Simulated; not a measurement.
## Molecular dynamics, with input and output: BSiH6OF (part 1 of 5)

System: BSiH6OF.
Method: RKS PBE0-D4/6-31G*.

It belongs to a series of runs on one base structure; here: dynamics from the highest image of the converged band. Figures and captions count atoms from 1; the log counts them from 0 in places.

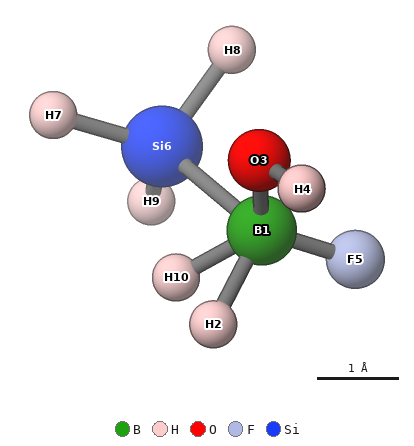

Fig. 1: The starting structure (ball-and-stick view, seen at a tilt; atoms are numbered from 1 in the order of the input).

Input file
```yaml
crystal:
  periodic: [false, false, false]
  atoms:
    - { symbol: B, position_ang: [0.084294, 0.213053, 0.116943] }
    - { symbol: H, position_ang: [-0.256995, -0.571286, 1.168002] }
    - { symbol: O, position_ang: [1.426981, -0.007135, -0.210098] }
    - { symbol: H, position_ang: [1.563233, -0.910236, -0.521867] }
    - { symbol: F, position_ang: [-0.937136, 0.068682, -0.78686] }
    - { symbol: Si, position_ang: [0.098045, 2.285471, 0.763289] }
    - { symbol: H, position_ang: [1.09293, 2.609214, 1.822988] }
    - { symbol: H, position_ang: [0.517822, 2.871354, -0.536768] }
    - { symbol: H, position_ang: [-1.232157, 2.830777, 1.155807] }
    - { symbol: H, position_ang: [-0.248019, 0.446507, 1.323466] }
basis:
  gaussian: { orbitals: "6-31G*" }
hamiltonian:
  xc: pbe0
  dispersion: d4
md:
  timestep: 0.5
  n_steps: 200
  ensemble: nve
  temperature: 300.0
  initial_velocities: maxwell_boltzmann
  seed: 8299
```

Launched with:
```bash
dft run input.yaml --threads 1 --pin off --max-ram 2048MiB --backend cpu --events-out ev --progress --plain --runs-dir out
```

Log
```
Engine: dft, aarch64-unknown-linux-gnu
Functional definition: PBE0
  parameter a = 0.25
  parameter kappa = 0.804
  parameter beta = 0.06672455060314922
  exchange = (1 - a)*pbe_x(kappa = kappa, mu = beta*pi^2/3) + a*exact_x
  correlation = pbe_c(beta = beta)
814 factors; integrals over basis functions are off by at most 6.3e-4 eV
mean field evaluation 1: about -13401.9125 eV, gradient 4.7e1 eV
mean field evaluation 2: about -13398.0880 eV, gradient 6.6e1 eV
mean field evaluation 4: about -13405.5924 eV, gradient 2.2e0 eV
mean field evaluation 8: about -13405.6171 eV, gradient 9.3e-2 eV
mean field evaluation 16: about -13405.6171 eV, gradient 5.9e-6 eV
mean field -13405.61707820 eV, -492.6473409701 hartree, gradient 5.9e-6 eV, S^2 0.000000; 0 other end points of the search recorded, 0 dependent functions left out
the calculation of the forces begins
reference -13405.61710248 eV, -492.6473418624 hartree; 21, 21 occupied and 55, 55 virtual orbitals, 814 factors
md step     0: t =     0.00 fs  T =   300.0 K  F+E_penalty+E_count = -13405.75221383 eV  E_kin = 0.310224 eV  conserved = -13405.44198983 eV  (25 SCF iters)
these checks for a lower state are left out or cut short: starts, cluster_reference, orbital_swaps, neighbouring_geometries, increment
814 factors; integrals over basis functions are off by at most 6.2e-4 eV
mean field -13405.61350981 eV, -492.6472098344 hartree, gradient 6.5e-6 eV, S^2 0.000000; 0 other end points of the search recorded, 0 dependent functions left out
the calculation of the forces begins
reference -13405.61353410 eV, -492.6472107271 hartree; 21, 21 occupied and 55, 55 virtual orbitals, 814 factors
md step     1: t =     0.50 fs  T =   296.8 K  F+E_penalty+E_count = -13405.74884108 eV  E_kin = 0.306883 eV  conserved = -13405.44195773 eV  (28 SCF iters, 3 dispersion substeps)
[... from here on the SCF iterations and repeated set-up lines of each step are left out, up to the last step ...]
md step     2: t =     1.00 fs  T =   287.6 K  F+E_penalty+E_count = -13405.73924640 eV  E_kin = 0.297380 eV  conserved = -13405.44186590 eV  (29 SCF iters, 3 dispersion substeps)
md step     3: t =     1.50 fs  T =   273.8 K  F+E_penalty+E_count = -13405.72489269 eV  E_kin = 0.283165 eV  conserved = -13405.44172765 eV  (22 SCF iters, 3 dispersion substeps)
md step     4: t =     2.00 fs  T =   257.6 K  F+E_penalty+E_count = -13405.70797185 eV  E_kin = 0.266408 eV  conserved = -13405.44156406 eV  (23 SCF iters, 3 dispersion substeps)
md step     5: t =     2.50 fs  T =   241.4 K  F+E_penalty+E_count = -13405.69106482 eV  E_kin = 0.249664 eV  conserved = -13405.44140081 eV  (23 SCF iters, 3 dispersion substeps)
md step     6: t =     3.00 fs  T =   227.7 K  F+E_penalty+E_count = -13405.67673637 eV  E_kin = 0.235474 eV  conserved = -13405.44126209 eV  (22 SCF iters, 3 dispersion substeps)
md step     7: t =     3.50 fs  T =   218.5 K  F+E_penalty+E_count = -13405.66715271 eV  E_kin = 0.225986 eV  conserved = -13405.44116645 eV  (23 SCF iters, 3 dispersion substeps)
md step     8: t =     4.00 fs  T =   215.3 K  F+E_penalty+E_count = -13405.66379931 eV  E_kin = 0.222677 eV  conserved = -13405.44112200 eV  (23 SCF iters, 3 dispersion substeps)
md step     9: t =     4.50 fs  T =   218.8 K  F+E_penalty+E_count = -13405.66735455 eV  E_kin = 0.226228 eV  conserved = -13405.44112678 eV  (27 SCF iters, 3 dispersion substeps)
md step    10: t =     5.00 fs  T =   228.7 K  F+E_penalty+E_count = -13405.67771730 eV  E_kin = 0.236546 eV  conserved = -13405.44117173 eV  (27 SCF iters, 3 dispersion substeps)
md step    11: t =     5.50 fs  T =   244.6 K  F+E_penalty+E_count = -13405.69414013 eV  E_kin = 0.252892 eV  conserved = -13405.44124797 eV  (28 SCF iters, 3 dispersion substeps)
md step    12: t =     6.00 fs  T =   265.0 K  F+E_penalty+E_count = -13405.71539412 eV  E_kin = 0.274043 eV  conserved = -13405.44135081 eV  (28 SCF iters, 3 dispersion substeps)
md step    13: t =     6.50 fs  T =   288.6 K  F+E_penalty+E_count = -13405.73995241 eV  E_kin = 0.298468 eV  conserved = -13405.44148399 eV  (28 SCF iters, 3 dispersion substeps)
md step    14: t =     7.00 fs  T =   313.8 K  F+E_penalty+E_count = -13405.76613441 eV  E_kin = 0.324464 eV  conserved = -13405.44167052 eV  (27 SCF iters, 3 dispersion substeps)
md step    15: t =     7.50 fs  T =   338.2 K  F+E_penalty+E_count = -13405.79168350 eV  E_kin = 0.349739 eV  conserved = -13405.44194424 eV  (28 SCF iters, 3 dispersion substeps)
md step    16: t =     8.00 fs  T =   358.5 K  F+E_penalty+E_count = -13405.81303465 eV  E_kin = 0.370751 eV  conserved = -13405.44228384 eV  (27 SCF iters, 3 dispersion substeps)
md step    17: t =     8.50 fs  T =   370.8 K  F+E_penalty+E_count = -13405.82603220 eV  E_kin = 0.383470 eV  conserved = -13405.44256234 eV  (27 SCF iters, 3 dispersion substeps)
md step    18: t =     9.00 fs  T =   373.0 K  F+E_penalty+E_count = -13405.82819907 eV  E_kin = 0.385672 eV  conserved = -13405.44252707 eV  (27 SCF iters, 3 dispersion substeps)
md step    19: t =     9.50 fs  T =   367.7 K  F+E_penalty+E_count = -13405.82215821 eV  E_kin = 0.380225 eV  conserved = -13405.44193291 eV  (25 SCF iters, 3 dispersion substeps)
md step    20: t =    10.00 fs  T =   365.2 K  F+E_penalty+E_count = -13405.81856887 eV  E_kin = 0.377660 eV  conserved = -13405.44090872 eV  (27 SCF iters, 3 dispersion substeps)
md step    21: t =    10.50 fs  T =   380.5 K  F+E_penalty+E_count = -13405.83368904 eV  E_kin = 0.393482 eV  conserved = -13405.44020672 eV  (27 SCF iters, 3 dispersion substeps)
md step    22: t =    11.00 fs  T =   423.1 K  F+E_penalty+E_count = -13405.87805773 eV  E_kin = 0.437487 eV  conserved = -13405.44057077 eV  (28 SCF iters, 3 dispersion substeps)
md step    23: t =    11.50 fs  T =   487.7 K  F+E_penalty+E_count = -13405.94608255 eV  E_kin = 0.504322 eV  conserved = -13405.44176044 eV  (27 SCF iters, 3 dispersion substeps)
md step    24: t =    12.00 fs  T =   557.9 K  F+E_penalty+E_count = -13406.01967945 eV  E_kin = 0.576876 eV  conserved = -13405.44280382 eV  (27 SCF iters, 3 dispersion substeps)
md step    25: t =    12.50 fs  T =   618.2 K  F+E_penalty+E_count = -13406.08229826 eV  E_kin = 0.639218 eV  conserved = -13405.44308074 eV  (25 SCF iters, 3 dispersion substeps)
md step    26: t =    13.00 fs  T =   663.3 K  F+E_penalty+E_count = -13406.12860352 eV  E_kin = 0.685926 eV  conserved = -13405.44267755 eV  (26 SCF iters, 3 dispersion substeps)
md step    27: t =    13.50 fs  T =   698.2 K  F+E_penalty+E_count = -13406.16401336 eV  E_kin = 0.722015 eV  conserved = -13405.44199876 eV  (26 SCF iters, 3 dispersion substeps)
md step    28: t =    14.00 fs  T =   732.3 K  F+E_penalty+E_count = -13406.19868142 eV  E_kin = 0.757274 eV  conserved = -13405.44140702 eV  (26 SCF iters, 3 dispersion substeps)
md step    29: t =    14.50 fs  T =   773.9 K  F+E_penalty+E_count = -13406.24131475 eV  E_kin = 0.800243 eV  conserved = -13405.44107208 eV  (26 SCF iters, 3 dispersion substeps)
md step    30: t =    15.00 fs  T =   827.3 K  F+E_penalty+E_count = -13406.29655750 eV  E_kin = 0.855529 eV  conserved = -13405.44102867 eV  (28 SCF iters, 3 dispersion substeps)
md step    31: t =    15.50 fs  T =   893.4 K  F+E_penalty+E_count = -13406.36516639 eV  E_kin = 0.923811 eV  conserved = -13405.44135520 eV  (27 SCF iters, 3 dispersion substeps)
md step    32: t =    16.00 fs  T =   967.6 K  F+E_penalty+E_count = -13406.44272991 eV  E_kin = 1.000580 eV  conserved = -13405.44214990 eV  (27 SCF iters, 3 dispersion substeps)
md step    33: t =    16.50 fs  T =  1039.0 K  F+E_penalty+E_count = -13406.51766035 eV  E_kin = 1.074401 eV  conserved = -13405.44325948 eV  (27 SCF iters, 3 dispersion substeps)
md step    34: t =    17.00 fs  T =  1092.8 K  F+E_penalty+E_count = -13406.57408073 eV  E_kin = 1.130004 eV  conserved = -13405.44407682 eV  (26 SCF iters, 3 dispersion substeps)
md step    35: t =    17.50 fs  T =  1120.2 K  F+E_penalty+E_count = -13406.60201449 eV  E_kin = 1.158347 eV  conserved = -13405.44366712 eV  (27 SCF iters, 3 dispersion substeps)
md step    36: t =    18.00 fs  T =  1130.4 K  F+E_penalty+E_count = -13406.61071942 eV  E_kin = 1.168970 eV  conserved = -13405.44174923 eV  (27 SCF iters, 3 dispersion substeps)
md step    37: t =    18.50 fs  T =  1151.2 K  F+E_penalty+E_count = -13406.63042967 eV  E_kin = 1.190476 eV  conserved = -13405.43995403 eV  (27 SCF iters, 3 dispersion substeps)
md step    38: t =    19.00 fs  T =  1206.0 K  F+E_penalty+E_count = -13406.68754652 eV  E_kin = 1.247108 eV  conserved = -13405.44043852 eV  (24 SCF iters, 3 dispersion substeps)
md step    39: t =    19.50 fs  T =  1288.4 K  F+E_penalty+E_count = -13406.77497494 eV  E_kin = 1.332327 eV  conserved = -13405.44264774 eV  (27 SCF iters, 3 dispersion substeps)
md step    40: t =    20.00 fs  T =  1368.9 K  F+E_penalty+E_count = -13406.85971609 eV  E_kin = 1.415514 eV  conserved = -13405.44420206 eV  (27 SCF iters, 3 dispersion substeps)
md step    41: t =    20.50 fs  T =  1423.8 K  F+E_penalty+E_count = -13406.91644579 eV  E_kin = 1.472314 eV  conserved = -13405.44413200 eV  (26 SCF iters, 3 dispersion substeps)
md step    42: t =    21.00 fs  T =  1451.1 K  F+E_penalty+E_count = -13406.94363615 eV  E_kin = 1.500540 eV  conserved = -13405.44309579 eV  (27 SCF iters, 3 dispersion substeps)
md step    43: t =    21.50 fs  T =  1463.8 K  F+E_penalty+E_count = -13406.95566722 eV  E_kin = 1.513688 eV  conserved = -13405.44197960 eV  (28 SCF iters, 3 dispersion substeps)
md step    44: t =    22.00 fs  T =  1477.7 K  F+E_penalty+E_count = -13406.96933498 eV  E_kin = 1.528076 eV  conserved = -13405.44125864 eV  (27 SCF iters, 3 dispersion substeps)
md step    45: t =    22.50 fs  T =  1503.4 K  F+E_penalty+E_count = -13406.99563066 eV  E_kin = 1.554584 eV  conserved = -13405.44104638 eV  (27 SCF iters, 3 dispersion substeps)
md step    46: t =    23.00 fs  T =  1543.8 K  F+E_penalty+E_count = -13407.03774574 eV  E_kin = 1.596398 eV  conserved = -13405.44134772 eV  (27 SCF iters, 3 dispersion substeps)
md step    47: t =    23.50 fs  T =  1594.6 K  F+E_penalty+E_count = -13407.09110213 eV  E_kin = 1.648931 eV  conserved = -13405.44217162 eV  (28 SCF iters, 3 dispersion substeps)
md step    48: t =    24.00 fs  T =  1643.7 K  F+E_penalty+E_count = -13407.14304998 eV  E_kin = 1.699698 eV  conserved = -13405.44335206 eV  (29 SCF iters, 3 dispersion substeps)
md step    49: t =    24.50 fs  T =  1674.6 K  F+E_penalty+E_count = -13407.17593597 eV  E_kin = 1.731631 eV  conserved = -13405.44430453 eV  (27 SCF iters, 3 dispersion substeps)
md step    50: t =    25.00 fs  T =  1675.8 K  F+E_penalty+E_count = -13407.17699306 eV  E_kin = 1.732920 eV  conserved = -13405.44407352 eV  (27 SCF iters, 3 dispersion substeps)
md step    51: t =    25.50 fs  T =  1653.8 K  F+E_penalty+E_count = -13407.15239197 eV  E_kin = 1.710176 eV  conserved = -13405.44221614 eV  (27 SCF iters, 3 dispersion substeps)
md step    52: t =    26.00 fs  T =  1635.6 K  F+E_penalty+E_count = -13407.13151509 eV  E_kin = 1.691324 eV  conserved = -13405.44019143 eV  (28 SCF iters, 3 dispersion substeps)
md step    53: t =    26.50 fs  T =  1647.7 K  F+E_penalty+E_count = -13407.14421345 eV  E_kin = 1.703862 eV  conserved = -13405.44035115 eV  (27 SCF iters, 3 dispersion substeps)
md step    54: t =    27.00 fs  T =  1688.2 K  F+E_penalty+E_count = -13407.18818840 eV  E_kin = 1.745696 eV  conserved = -13405.44249192 eV  (27 SCF iters, 3 dispersion substeps)
md step    55: t =    27.50 fs  T =  1728.6 K  F+E_penalty+E_count = -13407.23173562 eV  E_kin = 1.787551 eV  conserved = -13405.44418416 eV  (27 SCF iters, 3 dispersion substeps)
md step    56: t =    28.00 fs  T =  1744.0 K  F+E_penalty+E_count = -13407.24768932 eV  E_kin = 1.803475 eV  conserved = -13405.44421431 eV  (25 SCF iters, 3 dispersion substeps)
md step    57: t =    28.50 fs  T =  1730.8 K  F+E_penalty+E_count = -13407.23290792 eV  E_kin = 1.789744 eV  conserved = -13405.44316352 eV  (29 SCF iters, 3 dispersion substeps)
md step    58: t =    29.00 fs  T =  1701.8 K  F+E_penalty+E_count = -13407.20177454 eV  E_kin = 1.759808 eV  conserved = -13405.44196694 eV  (28 SCF iters, 3 dispersion substeps)
md step    59: t =    29.50 fs  T =  1674.0 K  F+E_penalty+E_count = -13407.17221847 eV  E_kin = 1.731063 eV  conserved = -13405.44115582 eV  (28 SCF iters, 3 dispersion substeps)
md step    60: t =    30.00 fs  T =  1659.3 K  F+E_penalty+E_count = -13407.15668493 eV  E_kin = 1.715809 eV  conserved = -13405.44087555 eV  (28 SCF iters, 3 dispersion substeps)
md step    61: t =    30.50 fs  T =  1661.7 K  F+E_penalty+E_count = -13407.15943555 eV  E_kin = 1.718305 eV  conserved = -13405.44113044 eV  (28 SCF iters, 3 dispersion substeps)
md step    62: t =    31.00 fs  T =  1677.4 K  F+E_penalty+E_count = -13407.17647089 eV  E_kin = 1.734560 eV  conserved = -13405.44191138 eV  (28 SCF iters, 3 dispersion substeps)
md step    63: t =    31.50 fs  T =  1694.8 K  F+E_penalty+E_count = -13407.19564351 eV  E_kin = 1.752587 eV  conserved = -13405.44305660 eV  (28 SCF iters, 3 dispersion substeps)
md step    64: t =    32.00 fs  T =  1697.8 K  F+E_penalty+E_count = -13407.19968078 eV  E_kin = 1.755659 eV  conserved = -13405.44402215 eV  (28 SCF iters, 3 dispersion substeps)
md step    65: t =    32.50 fs  T =  1674.5 K  F+E_penalty+E_count = -13407.17542671 eV  E_kin = 1.731547 eV  conserved = -13405.44387968 eV  (28 SCF iters, 3 dispersion substeps)
md step    66: t =    33.00 fs  T =  1630.0 K  F+E_penalty+E_count = -13407.12763219 eV  E_kin = 1.685531 eV  conserved = -13405.44210163 eV  (28 SCF iters, 3 dispersion substeps)
md step    67: t =    33.50 fs  T =  1590.5 K  F+E_penalty+E_count = -13407.08463166 eV  E_kin = 1.644657 eV  conserved = -13405.43997466 eV  (28 SCF iters, 3 dispersion substeps)
md step    68: t =    34.00 fs  T =  1584.0 K  F+E_penalty+E_count = -13407.07787646 eV  E_kin = 1.637969 eV  conserved = -13405.43990772 eV  (28 SCF iters, 3 dispersion substeps)
md step    69: t =    34.50 fs  T =  1611.4 K  F+E_penalty+E_count = -13407.10831745 eV  E_kin = 1.666316 eV  conserved = -13405.44200146 eV  (29 SCF iters, 3 dispersion substeps)
md step    70: t =    35.00 fs  T =  1645.1 K  F+E_penalty+E_count = -13407.14504576 eV  E_kin = 1.701164 eV  conserved = -13405.44388200 eV  (28 SCF iters, 3 dispersion substeps)
md step    71: t =    35.50 fs  T =  1657.7 K  F+E_penalty+E_count = -13407.15829444 eV  E_kin = 1.714161 eV  conserved = -13405.44413365 eV  (29 SCF iters, 3 dispersion substeps)
md step    72: t =    36.00 fs  T =  1642.4 K  F+E_penalty+E_count = -13407.14161971 eV  E_kin = 1.698412 eV  conserved = -13405.44320812 eV  (28 SCF iters, 3 dispersion substeps)
md step    73: t =    36.50 fs  T =  1610.5 K  F+E_penalty+E_count = -13407.10742726 eV  E_kin = 1.665388 eV  conserved = -13405.44203890 eV  (28 SCF iters, 3 dispersion substeps)
md step    74: t =    37.00 fs  T =  1578.3 K  F+E_penalty+E_count = -13407.07325903 eV  E_kin = 1.632065 eV  conserved = -13405.44119451 eV  (25 SCF iters, 3 dispersion substeps)
md step    75: t =    37.50 fs  T =  1558.3 K  F+E_penalty+E_count = -13407.05227478 eV  E_kin = 1.611408 eV  conserved = -13405.44086726 eV  (29 SCF iters, 3 dispersion substeps)
md step    76: t =    38.00 fs  T =  1555.6 K  F+E_penalty+E_count = -13407.04967699 eV  E_kin = 1.608587 eV  conserved = -13405.44109035 eV  (29 SCF iters, 3 dispersion substeps)
md step    77: t =    38.50 fs  T =  1566.8 K  F+E_penalty+E_count = -13407.06204715 eV  E_kin = 1.620190 eV  conserved = -13405.44185713 eV  (29 SCF iters, 3 dispersion substeps)
md step    78: t =    39.00 fs  T =  1580.6 K  F+E_penalty+E_count = -13407.07751875 eV  E_kin = 1.634503 eV  conserved = -13405.44301576 eV  (28 SCF iters, 3 dispersion substeps)
md step    79: t =    39.50 fs  T =  1580.8 K  F+E_penalty+E_count = -13407.07870121 eV  E_kin = 1.634653 eV  conserved = -13405.44404835 eV  (29 SCF iters, 3 dispersion substeps)
md step    80: t =    40.00 fs  T =  1554.5 K  F+E_penalty+E_count = -13407.05147291 eV  E_kin = 1.607442 eV  conserved = -13405.44403090 eV  (28 SCF iters, 3 dispersion substeps)
md step    81: t =    40.50 fs  T =  1505.1 K  F+E_penalty+E_count = -13406.99878717 eV  E_kin = 1.556431 eV  conserved = -13405.44235630 eV  (29 SCF iters, 3 dispersion substeps)
md step    82: t =    41.00 fs  T =  1457.8 K  F+E_penalty+E_count = -13406.94761566 eV  E_kin = 1.507440 eV  conserved = -13405.44017610 eV  (29 SCF iters, 3 dispersion substeps)
md step    83: t =    41.50 fs  T =  1441.3 K  F+E_penalty+E_count = -13406.93030333 eV  E_kin = 1.490379 eV  conserved = -13405.43992435 eV  (29 SCF iters, 3 dispersion substeps)
md step    84: t =    42.00 fs  T =  1458.9 K  F+E_penalty+E_count = -13406.95048487 eV  E_kin = 1.508580 eV  conserved = -13405.44190475 eV  (29 SCF iters, 3 dispersion substeps)
md step    85: t =    42.50 fs  T =  1484.6 K  F+E_penalty+E_count = -13406.97897640 eV  E_kin = 1.535175 eV  conserved = -13405.44380110 eV  (29 SCF iters, 3 dispersion substeps)
md step    86: t =    43.00 fs  T =  1491.0 K  F+E_penalty+E_count = -13406.98585863 eV  E_kin = 1.541768 eV  conserved = -13405.44409014 eV  (29 SCF iters, 3 dispersion substeps)
md step    87: t =    43.50 fs  T =  1470.8 K  F+E_penalty+E_count = -13406.96404790 eV  E_kin = 1.520885 eV  conserved = -13405.44316281 eV  (29 SCF iters, 3 dispersion substeps)
md step    88: t =    44.00 fs  T =  1434.9 K  F+E_penalty+E_count = -13406.92580045 eV  E_kin = 1.483835 eV  conserved = -13405.44196521 eV  (29 SCF iters, 3 dispersion substeps)
md step    89: t =    44.50 fs  T =  1400.2 K  F+E_penalty+E_count = -13406.88896002 eV  E_kin = 1.447870 eV  conserved = -13405.44108972 eV  (29 SCF iters, 3 dispersion substeps)
md step    90: t =    45.00 fs  T =  1379.4 K  F+E_penalty+E_count = -13406.86714468 eV  E_kin = 1.426402 eV  conserved = -13405.44074223 eV  (29 SCF iters, 3 dispersion substeps)
md step    91: t =    45.50 fs  T =  1378.0 K  F+E_penalty+E_count = -13406.86587955 eV  E_kin = 1.424926 eV  conserved = -13405.44095326 eV  (28 SCF iters, 3 dispersion substeps)
md step    92: t =    46.00 fs  T =  1392.7 K  F+E_penalty+E_count = -13406.88187250 eV  E_kin = 1.440167 eV  conserved = -13405.44170543 eV  (24 SCF iters, 3 dispersion substeps)
md step    93: t =    46.50 fs  T =  1412.4 K  F+E_penalty+E_count = -13406.90341521 eV  E_kin = 1.460568 eV  conserved = -13405.44284721 eV  (29 SCF iters, 3 dispersion substeps)
md step    94: t =    47.00 fs  T =  1421.0 K  F+E_penalty+E_count = -13406.91333631 eV  E_kin = 1.469456 eV  conserved = -13405.44388059 eV  (28 SCF iters, 3 dispersion substeps)
md step    95: t =    47.50 fs  T =  1405.6 K  F+E_penalty+E_count = -13406.89745084 eV  E_kin = 1.453549 eV  conserved = -13405.44390223 eV  (28 SCF iters, 3 dispersion substeps)
md step    96: t =    48.00 fs  T =  1369.2 K  F+E_penalty+E_count = -13406.85810266 eV  E_kin = 1.415822 eV  conserved = -13405.44228113 eV  (28 SCF iters, 3 dispersion substeps)
md step    97: t =    48.50 fs  T =  1335.9 K  F+E_penalty+E_count = -13406.82150835 eV  E_kin = 1.381403 eV  conserved = -13405.44010559 eV  (28 SCF iters, 3 dispersion substeps)
md step    98: t =    49.00 fs  T =  1334.6 K  F+E_penalty+E_count = -13406.81995269 eV  E_kin = 1.380132 eV  conserved = -13405.43982046 eV  (29 SCF iters, 3 dispersion substeps)
md step    99: t =    49.50 fs  T =  1369.0 K  F+E_penalty+E_count = -13406.85748002 eV  E_kin = 1.415646 eV  conserved = -13405.44183447 eV  (28 SCF iters, 3 dispersion substeps)
md step   100: t =    50.00 fs  T =  1412.4 K  F+E_penalty+E_count = -13406.90438417 eV  E_kin = 1.460535 eV  conserved = -13405.44384897 eV  (28 SCF iters, 3 dispersion substeps)
md step   101: t =    50.50 fs  T =  1435.8 K  F+E_penalty+E_count = -13406.92900650 eV  E_kin = 1.484749 eV  conserved = -13405.44425763 eV  (29 SCF iters, 3 dispersion substeps)
md step   102: t =    51.00 fs  T =  1430.3 K  F+E_penalty+E_count = -13406.92242142 eV  E_kin = 1.479022 eV  conserved = -13405.44339896 eV  (29 SCF iters, 3 dispersion substeps)
md step   103: t =    51.50 fs  T =  1405.6 K  F+E_penalty+E_count = -13406.89577002 eV  E_kin = 1.453550 eV  conserved = -13405.44222021 eV  (28 SCF iters, 3 dispersion substeps)
md step   104: t =    52.00 fs  T =  1378.3 K  F+E_penalty+E_count = -13406.86657336 eV  E_kin = 1.425241 eV  conserved = -13405.44133269 eV  (28 SCF iters, 3 dispersion substeps)
```

Cost: the PBE0-D4/6-31G* dynamics run behind this (10 atoms in its input) took 9.6 min of wall time on one thread of Arm Neoverse V1, with a peak memory of 0.17 GiB. The host was shared with other jobs. The program was a development build.
